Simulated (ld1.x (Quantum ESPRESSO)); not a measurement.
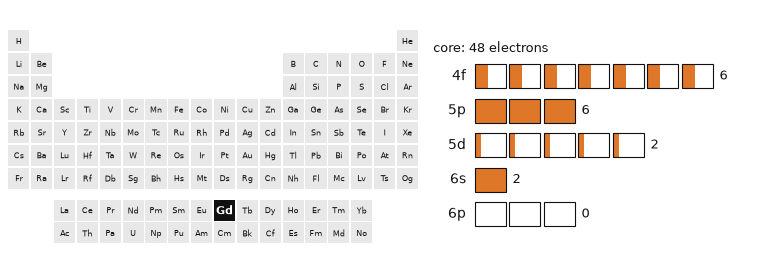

Left, the place of gadolinium in the periodic table; right, the valence shells of the reference configuration: a box for each of the 2l + 1 orbitals, shaded by the share of the shell that is filled, with the electron count at the right.

Run report: Gd, pseudopotential generation (part 1 of 2)

System: gadolinium (Gd, Z = 64), core [Kr] 4d10 5s2, reference valence 4f6 5p6 5d2 6s2 6p0, valence charge 16.
Method: TM potential, PBE, fully relativistic, made with ld1.x (Quantum ESPRESSO) 7.5.

## Output
```
     Program LD1 v.7.5
     --------------------------- All-electron run ----------------------------

     Gd
     dirac relativistic calculation

     atomic number is 64.00
     dft =PBE   lsd =0 sic =0 latt =0  beta=0.20 tr2=1.0E-14
     Exchange-correlation= PBE
                           (   1   4   3   4   0   0   0)
     mesh =1263 r(mesh) = 101.10069 a.u. xmin = -7.00 dx = 0.01250
     1 Ry =  13.60569312 eV, c = 137.03599908

     n l j   nl                  e(Ry)          e(Ha)          e(eV)
     Spin orbit split results
     1 0 0.5 1S 1( 2.00)     -3679.2869     -1839.6434    -50059.2482
     2 0 0.5 2S 1( 2.00)      -607.6749      -303.8374     -8267.8378
     2 1 0.5 2P 1( 2.00)      -576.9827      -288.4913     -7850.2490
     2 1 1.5 2P 1( 4.00)      -525.8413      -262.9206     -7154.4352
     3 0 0.5 3S 1( 2.00)      -135.2436       -67.6218     -1840.0826
     3 1 0.5 3P 1( 2.00)      -121.9557       -60.9779     -1659.2922
     3 1 1.5 3P 1( 4.00)      -111.4667       -55.7333     -1516.5812
     4 0 0.5 4S 1( 2.00)       -27.7163       -13.8582      -377.0995
     4 1 0.5 4P 1( 2.00)       -22.5387       -11.2694      -306.6547
     4 1 1.5 4P 1( 4.00)       -20.1905       -10.0952      -274.7056
     3 2 1.5 3D 1( 4.00)       -88.5413       -44.2706     -1204.6651
     3 2 2.5 3D 1( 6.00)       -86.2571       -43.1286     -1173.5878
     5 0 0.5 5S 1( 2.00)        -3.9122        -1.9561       -53.2282
     5 1 0.5 5P 1( 2.00)        -2.4493        -1.2246       -33.3238
     5 1 1.5 5P 1( 4.00)        -2.1073        -1.0536       -28.6711
     4 2 1.5 4D 1( 4.00)       -11.6582        -5.8291      -158.6185
     4 2 2.5 4D 1( 6.00)       -11.2313        -5.6157      -152.8098
     4 3 2.5 4F 1( 2.57)        -1.1529        -0.5765       -15.6863
     4 3 3.5 4F 1( 3.43)        -1.0931        -0.5466       -14.8730
     5 2 1.5 5D 1( 0.80)        -0.2781        -0.1390        -3.7833
     5 2 2.5 5D 1( 1.20)        -0.2527        -0.1263        -3.4381
     6 0 0.5 6S 1( 2.00)        -0.3240        -0.1620        -4.4081
     6 1 0.5 6P 1( 0.00)        -0.1153        -0.0577        -1.5693
     6 1 1.5 6P 1( 0.00)        -0.0957        -0.0479        -1.3022
     Averaged results
     1 0     1S 1( 2.00)     -3679.2869     -1839.6434    -50059.2482
     2 0     2S 1( 2.00)      -607.6749      -303.8374     -8267.8378
     2 1     2P 1( 6.00)      -542.8884      -271.4442     -7386.3731
     3 0     3S 1( 2.00)      -135.2436       -67.6218     -1840.0826
     3 1     3P 1( 6.00)      -114.9630       -57.4815     -1564.1515
     4 0     4S 1( 2.00)       -27.7163       -13.8582      -377.0995
     4 1     4P 1( 6.00)       -20.9732       -10.4866      -285.3553
     3 2     3D 1(10.00)       -87.1708       -43.5854     -1186.0187
     5 0     5S 1( 2.00)        -3.9122        -1.9561       -53.2282
     5 1     5P 1( 6.00)        -2.2213        -1.1106       -30.2220
     4 2     4D 1(10.00)       -11.4021        -5.7010      -155.1333
     4 3     4F 1( 6.00)        -1.1188        -0.5594       -15.2216
     5 2     5D 1( 2.00)        -0.2628        -0.1314        -3.5762
     6 0     6S 1( 2.00)        -0.3240        -0.1620        -4.4081
     6 1     6P 1( 0.00)        -0.1023        -0.0511        -1.3912

     final scf error:  6.8E-15 reached in  32 iterations

     Etot =  -22559.549685 Ry,  -11279.774843 Ha, -306938.310008 eV

     Ekin =   24605.131177 Ry,   12302.565588 Ha,  334769.864040 eV
     Encl =  -55390.996968 Ry,  -27695.498484 Ha, -753632.906525 eV
     Eh   =    8725.089116 Ry,    4362.544558 Ha,  118710.884981 eV
     Exc  =    -498.773009 Ry,    -249.386505 Ha,   -6786.152504 eV

     normalization and overlap integrals

     s(1S/1S) =  1.000000  <r> =   0.0219  <r2> =    0.0007  r(max) =   0.0140
     s(2S/2S) =  1.000000  <r> =   0.0927  <r2> =    0.0102  r(max) =   0.0794
     s(2P/2P) =  1.000000  <r> =   0.0775  <r2> =    0.0074  r(max) =   0.0603
     s(2P/2P) =  1.000000  <r> =   0.0843  <r2> =    0.0087  r(max) =   0.0658
     s(3S/3S) =  1.000000  <r> =   0.2440  <r2> =    0.0681  r(max) =   0.2239
     s(3P/3P) =  1.000000  <r> =   0.2336  <r2> =    0.0635  r(max) =   0.2130
     s(3P/3P) =  1.000000  <r> =   0.2467  <r2> =    0.0706  r(max) =   0.2239
     s(4S/4S) =  1.000000  <r> =   0.5518  <r2> =    0.3438  r(max) =   0.5174
     s(4P/4P) =  1.000000  <r> =   0.5634  <r2> =    0.3613  r(max) =   0.5174
     s(4P/4P) =  1.000000  <r> =   0.5926  <r2> =    0.3993  r(max) =   0.5440
     s(3D/3D) =  1.000000  <r> =   0.2188  <r2> =    0.0564  r(max) =   0.1788
     s(3D/3D) =  1.000000  <r> =   0.2228  <r2> =    0.0583  r(max) =   0.1811
     s(5S/5S) =  1.000000  <r> =   1.3111  <r2> =    1.9317  r(max) =   1.1807
     s(5P/5P) =  1.000000  <r> =   1.4601  <r2> =    2.4170  r(max) =   1.2887
     s(5P/5P) =  1.000000  <r> =   1.5505  <r2> =    2.7283  r(max) =   1.3547
     s(4D/4D) =  1.000000  <r> =   0.6266  <r2> =    0.4552  r(max) =   0.5508
     s(4D/4D) =  1.000000  <r> =   0.6368  <r2> =    0.4699  r(max) =   0.5647
     s(4F/4F) =  1.000000  <r> =   0.8104  <r2> =    0.8390  r(max) =   0.5577
     s(4F/4F) =  1.000000  <r> =   0.8200  <r2> =    0.8605  r(max) =   0.5647
     s(5D/5D) =  1.000000  <r> =   2.4931  <r2> =    7.5656  r(max) =   1.8060
     s(5D/5D) =  1.000000  <r> =   2.5760  <r2> =    8.1015  r(max) =   1.8517
     s(6S/6S) =  1.000000  <r> =   3.8331  <r2> =   16.7072  r(max) =   3.2499
     s(6P/6P) =  1.000000  <r> =   5.1642  <r2> =   30.8771  r(max) =   4.1729
     s(6P/6P) =  1.000000  <r> =   5.5425  <r2> =   35.5844  r(max) =   4.4421

     ------------------------ End of All-electron run ------------------------

     --------------------- Generating NC pseudopotential ---------------------

      Generating local pot.: lloc=3, j= 2.50, matching radius rcloc =   1.0000

      Generating local pot.: lloc=3, j= 3.50, matching radius rcloc =   1.0000

      Computing core charge for nlcc:

       r > 0.89 : true rho core
      Core charge pseudized with two Bessel functions
      Integrated core pseudo-charge :  25.02

     Fully relativistic calculation: |psi|^2

     Wfc 6S LC norm =  0.99996727 SC norm =  0.00003111 missing  0.00000162

     Wfc 5P LC norm =  0.99977155 SC norm =  0.00022844 missing  0.00000001

     Wfc 5P LC norm =  0.99979590 SC norm =  0.00020405 missing  0.00000005

     Wfc 5D LC norm =  0.99991642 SC norm =  0.00008356 missing  0.00000002

     Wfc 5D LC norm =  0.99992139 SC norm =  0.00007680 missing  0.00000181

      Wfc   6S  rcut= 2.628  Using Troullier-Martins method

      Wfc   5P  rcut= 2.098  Using Troullier-Martins method

      Wfc   5P  rcut= 2.098  Using Troullier-Martins method

      Wfc   5D  rcut= 3.210  Using Troullier-Martins method

      Wfc   5D  rcut= 3.210  Using Troullier-Martins method

     ------------------- End of pseudopotential generation -------------------

     --------------------------- All-electron run ----------------------------

     Gd
     dirac relativistic calculation

     atomic number is 64.00
     dft =PBE   lsd =0 sic =0 latt =0  beta=0.20 tr2=1.0E-14
     Exchange-correlation= PBE
                           (   1   4   3   4   0   0   0)
     mesh =1263 r(mesh) = 101.10069 a.u. xmin = -7.00 dx = 0.01250
     1 Ry =  13.60569312 eV, c = 137.03599908

     n l j   nl                  e(Ry)          e(Ha)          e(eV)
     Spin orbit split results
     1 0 0.5 1S 1( 2.00)     -3679.2869     -1839.6434    -50059.2482
     2 0 0.5 2S 1( 2.00)      -607.6749      -303.8374     -8267.8378
     2 1 0.5 2P 1( 2.00)      -576.9827      -288.4913     -7850.2490
     2 1 1.5 2P 1( 4.00)      -525.8413      -262.9206     -7154.4352
     3 0 0.5 3S 1( 2.00)      -135.2436       -67.6218     -1840.0826
     3 1 0.5 3P 1( 2.00)      -121.9557       -60.9779     -1659.2922
     3 1 1.5 3P 1( 4.00)      -111.4667       -55.7333     -1516.5812
     4 0 0.5 4S 1( 2.00)       -27.7163       -13.8582      -377.0995
     4 1 0.5 4P 1( 2.00)       -22.5387       -11.2694      -306.6547
     4 1 1.5 4P 1( 4.00)       -20.1905       -10.0952      -274.7056
     3 2 1.5 3D 1( 4.00)       -88.5413       -44.2706     -1204.6651
     3 2 2.5 3D 1( 6.00)       -86.2571       -43.1286     -1173.5878
     5 0 0.5 5S 1( 2.00)        -3.9122        -1.9561       -53.2282
     5 1 0.5 5P 1( 2.00)        -2.4493        -1.2246       -33.3238
     5 1 1.5 5P 1( 4.00)        -2.1073        -1.0536       -28.6711
     4 2 1.5 4D 1( 4.00)       -11.6582        -5.8291      -158.6185
     4 2 2.5 4D 1( 6.00)       -11.2313        -5.6157      -152.8098
     4 3 2.5 4F 1( 2.57)        -1.1529        -0.5765       -15.6863
     4 3 3.5 4F 1( 3.43)        -1.0931        -0.5466       -14.8730
     5 2 1.5 5D 1( 0.80)        -0.2781        -0.1390        -3.7833
     5 2 2.5 5D 1( 1.20)        -0.2527        -0.1263        -3.4381
     6 0 0.5 6S 1( 2.00)        -0.3240        -0.1620        -4.4081
     6 1 0.5 6P 1( 0.00)        -0.1153        -0.0577        -1.5693
     6 1 1.5 6P 1( 0.00)        -0.0957        -0.0479        -1.3022
     Averaged results
     1 0     1S 1( 2.00)     -3679.2869     -1839.6434    -50059.2482
     2 0     2S 1( 2.00)      -607.6749      -303.8374     -8267.8378
     2 1     2P 1( 6.00)      -542.8884      -271.4442     -7386.3731
     3 0     3S 1( 2.00)      -135.2436       -67.6218     -1840.0826
     3 1     3P 1( 6.00)      -114.9630       -57.4815     -1564.1515
     4 0     4S 1( 2.00)       -27.7163       -13.8582      -377.0995
     4 1     4P 1( 6.00)       -20.9732       -10.4866      -285.3553
     3 2     3D 1(10.00)       -87.1708       -43.5854     -1186.0187
     5 0     5S 1( 2.00)        -3.9122        -1.9561       -53.2282
     5 1     5P 1( 6.00)        -2.2213        -1.1106       -30.2220
     4 2     4D 1(10.00)       -11.4021        -5.7010      -155.1333
     4 3     4F 1( 6.00)        -1.1188        -0.5594       -15.2216
     5 2     5D 1( 2.00)        -0.2628        -0.1314        -3.5762
     6 0     6S 1( 2.00)        -0.3240        -0.1620        -4.4081
     6 1     6P 1( 0.00)        -0.1023        -0.0511        -1.3912

     final scf error:  6.8E-15 reached in  32 iterations

     Etot =  -22559.549685 Ry,  -11279.774843 Ha, -306938.310008 eV

     Ekin =   24605.131177 Ry,   12302.565588 Ha,  334769.864040 eV
     Encl =  -55390.996968 Ry,  -27695.498484 Ha, -753632.906525 eV
     Eh   =    8725.089116 Ry,    4362.544558 Ha,  118710.884981 eV
     Exc  =    -498.773009 Ry,    -249.386505 Ha,   -6786.152504 eV

     normalization and overlap integrals

     s(1S/1S) =  1.000000  <r> =   0.0219  <r2> =    0.0007  r(max) =   0.0140
     s(2S/2S) =  1.000000  <r> =   0.0927  <r2> =    0.0102  r(max) =   0.0794
     s(2P/2P) =  1.000000  <r> =   0.0775  <r2> =    0.0074  r(max) =   0.0603
     s(2P/2P) =  1.000000  <r> =   0.0843  <r2> =    0.0087  r(max) =   0.0658
     s(3S/3S) =  1.000000  <r> =   0.2440  <r2> =    0.0681  r(max) =   0.2239
     s(3P/3P) =  1.000000  <r> =   0.2336  <r2> =    0.0635  r(max) =   0.2130
     s(3P/3P) =  1.000000  <r> =   0.2467  <r2> =    0.0706  r(max) =   0.2239
     s(4S/4S) =  1.000000  <r> =   0.5518  <r2> =    0.3438  r(max) =   0.5174
     s(4P/4P) =  1.000000  <r> =   0.5634  <r2> =    0.3613  r(max) =   0.5174
     s(4P/4P) =  1.000000  <r> =   0.5926  <r2> =    0.3993  r(max) =   0.5440
     s(3D/3D) =  1.000000  <r> =   0.2188  <r2> =    0.0564  r(max) =   0.1788
     s(3D/3D) =  1.000000  <r> =   0.2228  <r2> =    0.0583  r(max) =   0.1811
     s(5S/5S) =  1.000000  <r> =   1.3111  <r2> =    1.9317  r(max) =   1.1807
     s(5P/5P) =  1.000000  <r> =   1.4601  <r2> =    2.4170  r(max) =   1.2887
     s(5P/5P) =  1.000000  <r> =   1.5505  <r2> =    2.7283  r(max) =   1.3547
     s(4D/4D) =  1.000000  <r> =   0.6266  <r2> =    0.4552  r(max) =   0.5508
     s(4D/4D) =  1.000000  <r> =   0.6368  <r2> =    0.4699  r(max) =   0.5647
     s(4F/4F) =  1.000000  <r> =   0.8104  <r2> =    0.8390  r(max) =   0.5577
     s(4F/4F) =  1.000000  <r> =   0.8200  <r2> =    0.8605  r(max) =   0.5647
     s(5D/5D) =  1.000000  <r> =   2.4931  <r2> =    7.5656  r(max) =   1.8060
     s(5D/5D) =  1.000000  <r> =   2.5760  <r2> =    8.1015  r(max) =   1.8517
     s(6S/6S) =  1.000000  <r> =   3.8331  <r2> =   16.7072  r(max) =   3.2499
     s(6P/6P) =  1.000000  <r> =   5.1642  <r2> =   30.8771  r(max) =   4.1729
     s(6P/6P) =  1.000000  <r> =   5.5425  <r2> =   35.5844  r(max) =   4.4421

     ------------------------ End of All-electron run ------------------------

     Computing logarithmic derivative in   3.48123

       Warning: n=3, l=1 expected 1 nodes, found 2
       Setting wfc to zero for this iteration
       (This warning will only be printed once per wavefunction)

     Computing logarithmic derivative in   3.48123
     Computing the partial wave expansion
     R is outside the sphere for l=    0 j= 0.50
     R is outside the sphere for l=    1 j= 0.50
     R is outside the sphere for l=    1 j= 1.50
     R is outside the sphere for l=    2 j= 1.50
     R is outside the sphere for l=    2 j= 2.50
       no projector for channel:   3
       no projector for channel:   3

     ---------------------- Testing the pseudopotential ----------------------

     Gd
     dirac relativistic calculation

     atomic number is 64.00   valence charge is 16.00
     dft =PBE   lsd =0 sic =0 latt =0  beta=0.20 tr2=1.0E-14
     mesh =1263 r(mesh) = 101.10069 xmin = -7.00 dx = 0.01250

     n l  j  nl             e AE (Ry)       e PS (Ry)    De AE-PS (Ry)
     4 3 2.5 4F   1( 2.57)       -1.15292       -1.11849       -0.03443  !
     4 3 3.5 4F   1( 3.43)       -1.09315       -1.11849        0.02535  !
     2 1 0.5 5P   1( 2.00)       -2.44926       -2.44926        0.00000
     2 1 1.5 5P   1( 4.00)       -2.10728       -2.10729        0.00000
     3 2 1.5 5D   1( 0.80)       -0.27807       -0.27807       -0.00000
     3 2 2.5 5D   1( 1.20)       -0.25270       -0.25270        0.00000
     1 0 0.5 6S   1( 2.00)       -0.32399       -0.32399       -0.00000
     3 1 0.5 6P   1( 0.00)       -0.11534       -0.11534        0.00000
     3 1 1.5 6P   1( 0.00)       -0.09571       -0.09571        0.00000

     eps = 8.7E-15  iter = 25

     Etot =  -22559.549685 Ry,  -11279.774843 Ha, -306938.310008 eV
     Etotps =  -252.559926 Ry,    -126.279963 Ha,   -3436.252854 eV

     Ekin =     235.193686 Ry,     117.596843 Ha,    3199.973115 eV
     Encl =    -549.299500 Ry,    -274.649750 Ha,   -7473.600429 eV
     Ehrt =     152.588624 Ry,      76.294312 Ha,    2076.073991 eV
     Ecxc =    -112.737965 Ry,     -56.368982 Ha,   -1533.878153 eV
     (Ecc =     -81.599628 Ry,     -40.799814 Ha,   -1110.219492 eV)
     Epseu=      21.695229 Ry,      10.847614 Ha,     295.178622 eV

     ---------------------- End of pseudopotential test ----------------------
```

## Output of the test run (extracts)
```
     ---------------------- Testing the pseudopotential ----------------------

     Gd
     dirac relativistic calculation

     atomic number is 64.00   valence charge is 16.00
     dft =PBE   lsd =0 sic =0 latt =0  beta=0.20 tr2=1.0E-14
     mesh =1263 r(mesh) = 101.10069 xmin = -7.00 dx = 0.01250

     n l  j  nl             e AE (Ry)       e PS (Ry)    De AE-PS (Ry)
     4 3 2.5 4F   1( 2.57)       -1.15292       -1.11849       -0.03443  !
     4 3 3.5 4F   1( 3.43)       -1.09315       -1.11849        0.02535  !
     2 1 0.5 5P   1( 2.00)       -2.44926       -2.44926        0.00000
     2 1 1.5 5P   1( 4.00)       -2.10728       -2.10729        0.00000
     3 2 1.5 5D   1( 0.80)       -0.27807       -0.27807       -0.00000
     3 2 2.5 5D   1( 1.20)       -0.25270       -0.25270        0.00000
     1 0 0.5 6S   1( 2.00)       -0.32399       -0.32399       -0.00000
     3 1 0.5 6P   1( 0.00)       -0.11534       -0.11534        0.00000
     3 1 1.5 6P   1( 0.00)       -0.09571       -0.09571        0.00000

     eps = 7.0E-15  iter = 25

     Etot =  -22559.549685 Ry,  -11279.774843 Ha, -306938.310008 eV
     Etotps =  -252.559926 Ry,    -126.279963 Ha,   -3436.252848 eV

     Ekin =     235.193686 Ry,     117.596843 Ha,    3199.973117 eV
     Encl =    -549.299499 Ry,    -274.649750 Ha,   -7473.600422 eV
     Ehrt =     152.588624 Ry,      76.294312 Ha,    2076.073989 eV
     Ecxc =    -112.737965 Ry,     -56.368982 Ha,   -1533.878153 eV
     (Ecc =     -81.599628 Ry,     -40.799814 Ha,   -1110.219492 eV)
     Epseu=      21.695229 Ry,      10.847614 Ha,     295.178621 eV

     ---------------------- End of pseudopotential test ----------------------

     ---------------------- Testing the pseudopotential ----------------------

     Gd
     dirac relativistic calculation

     atomic number is 64.00   valence charge is 16.00
     dft =PBE   lsd =0 sic =0 latt =0  beta=0.20 tr2=1.0E-14
     mesh =1263 r(mesh) = 101.10069 xmin = -7.00 dx = 0.01250

     n l  j  nl             e AE (Ry)       e PS (Ry)    De AE-PS (Ry)
     4 3 2.5 4F   1( 3.00)       -0.66913       -1.59110        0.92197  !
     4 3 3.5 4F   1( 4.00)       -0.61360       -1.59110        0.97750  !
     2 1 0.5 5P   1( 2.00)       -2.22855       -3.22336        0.99481  !
     2 1 1.5 5P   1( 4.00)       -1.90899       -2.90658        0.99759  !
     3 2 1.5 5D   1( 0.40)       -0.19806       -1.13650        0.93844  !
     3 2 2.5 5D   1( 0.60)       -0.17842       -1.10997        0.93156  !
     1 0 0.5 6S   1( 2.00)       -0.30325       -0.30325        0.00000
     3 1 0.5 6P   1( 0.00)       -0.11057       -0.11057        0.00000
     3 1 1.5 6P   1( 0.00)       -0.09303       -0.09303        0.00000

     eps = 6.6E-15  iter = 36

     Etot =  -22560.198753 Ry,  -11280.099376 Ha, -306947.141025 eV
     Etotps =  -252.395729 Ry,    -126.197864 Ha,   -3434.018830 eV
     dEtot_ae =      -0.649068 Ry
     dEtot_ps =       0.164197 Ry,   Delta E=      -0.813265 Ry

     Ekin =     252.063319 Ry,     126.031659 Ha,    3429.496163 eV
     Encl =    -551.808730 Ry,    -275.904365 Ha,   -7507.740244 eV
     Ehrt =     142.541829 Ry,      71.270914 Ha,    1939.380377 eV
     Ecxc =    -113.304117 Ry,     -56.652059 Ha,   -1541.581049 eV
     (Ecc =     -81.599628 Ry,     -40.799814 Ha,   -1110.219492 eV)
     Epseu=      18.111971 Ry,       9.055986 Ha,     246.425923 eV

     ---------------------- End of pseudopotential test ----------------------

     ---------------------- Testing the pseudopotential ----------------------

     Gd
     dirac relativistic calculation

     atomic number is 64.00   valence charge is 16.00
     dft =PBE   lsd =0 sic =0 latt =0  beta=0.20 tr2=1.0E-14
     mesh =1263 r(mesh) = 101.10069 xmin = -7.00 dx = 0.01250

     n l  j  nl             e AE (Ry)       e PS (Ry)    De AE-PS (Ry)
     4 3 2.5 4F   1( 3.00)       -1.13435       -1.59110        0.45675  !
     4 3 3.5 4F   1( 4.00)       -1.07878       -1.59110        0.51232  !
     2 1 0.5 5P   1( 2.00)       -2.69390       -3.22336        0.52946  !
     2 1 1.5 5P   1( 4.00)       -2.37389       -2.90658        0.53269  !
     3 2 1.5 5D   1( 0.40)       -0.63121       -1.13650        0.50529  !
     3 2 2.5 5D   1( 0.60)       -0.60823       -1.10997        0.50174  !
     1 0 0.5 6S   1( 1.00)       -0.68157       -0.68157        0.00000
     3 1 0.5 6P   1( 0.00)       -0.44187       -0.44187        0.00000
     3 1 1.5 6P   1( 0.00)       -0.41294       -0.41294        0.00000

     eps = 2.6E-15  iter = 25

     Etot =  -22559.710299 Ry,  -11279.855150 Ha, -306940.495273 eV
     Etotps =  -252.470787 Ry,    -126.235393 Ha,   -3435.040045 eV
     dEtot_ae =      -0.160614 Ry
     dEtot_ps =       0.089139 Ry,   Delta E=      -0.249753 Ry

     Ekin =     251.988261 Ry,     125.994130 Ha,    3428.474946 eV
     Encl =    -551.808728 Ry,    -275.904364 Ha,   -7507.740220 eV
     Ehrt =     142.541827 Ry,      71.270914 Ha,    1939.380361 eV
     Ecxc =    -113.304117 Ry,     -56.652059 Ha,   -1541.581047 eV
     (Ecc =     -81.599628 Ry,     -40.799814 Ha,   -1110.219492 eV)
     Epseu=      18.111971 Ry,       9.055985 Ha,     246.425914 eV

     ---------------------- End of pseudopotential test ----------------------
```

(Continued in part 2.) Outcome of the run: generated, with a ghost state; no spin-orbit splitting in 4f; the pseudo-atom misses its reference levels by up to 0.47 eV (4f); ld1.x warns of wrong node counts.

Cost: the calculation behind this took 11 s of wall time on one thread (processor not recorded).
